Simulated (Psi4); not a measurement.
# Property calculation of AlH$_{2}$O

AlH$_{2}$O, multiplicity 2, SMILES [O][AlH2], set up with HF/jun-cc-pV(D+d)Z, UHF (Psi4 1.11).

The geometry comes from this level: PBE0-D4/def2-TZVP.

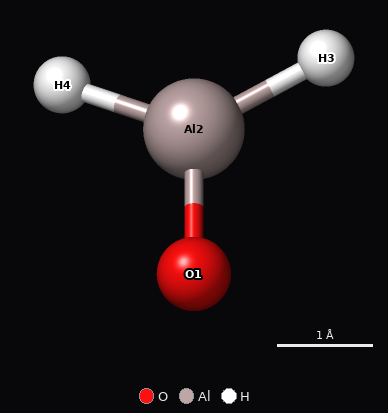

The structure as given in the input (ball-and-stick view, seen at a tilt; atoms are numbered from 1 in the order of the input). Sticks mark near contacts. Bond lengths as drawn: Al–H 1.58 Å and Al–O 1.73 Å.

Input file (job.py)
```python
import psi4

psi4.set_memory('1600 MB')
psi4.set_num_threads(1)
psi4.set_output_file('psi4.out', False)

m = psi4.geometry("""
0 2
O
Al 1 1.727343
H 2 1.578466 1 115.84472
H 2 1.578395 3 128.30893 1 -179.98752
units angstrom
symmetry d2h
""")

psi4.set_options({
    'reference': 'uhf',
    'scf_type': 'df',
})

e, wfn = psi4.energy("hf/jun-cc-pV(D+d)Z", return_wfn=True)
psi4.oeprop(wfn, "NO_OCCUPATIONS", "QUADRUPOLE", "WIBERG_LOWDIN_INDICES", "ESP_AT_NUCLEI", "DIPOLE", title="HF")
print(f'hf/jun-cc-pV(D+d)Z energy: {e:.10f} Eh')
for k, v in sorted(psi4.core.scalar_variables().items()):
    print(f'{k:45s} {v:18.10f}')
```

Run on 1 thread of AMD EPYC (Zen 3), 24 GiB of memory available, shared host.

Run as:
```bash
python job.py
```

What the program printed
```
Psi4 1.11 release
```

Standard output
```
Traceback (most recent call last):
  [frames left out]
RuntimeError:
Fatal Error: User specified point group (D2h) is not a subgroup of the highest detected point group (C1). If this is because the symmetry increased, try to start the calculation again from the last geometry, after checking any symmetry-dependent input, such as DOCC.
```

What the run reported

| quantity | value |
| --- | --- |
| outcome | refused by the program |

Some settings of this run were drawn to be unusual or wrong (symmetry set to d2h (from auto)). The program refused the input: “Fatal Error: User specified point group (D2h) is not a subgroup of the highest detected point group (C1). If this is because the symmetry increased, try to start the calculation again from the last geometry, after checking any symmetry-dependent input, such as DOCC.”

Timing: the Psi4 run behind this (4 atoms in its input) lasted 1.1 s of wall time on one thread of AMD EPYC 7B13 (Zen 3). The machine was shared with other jobs, which can slow a run.
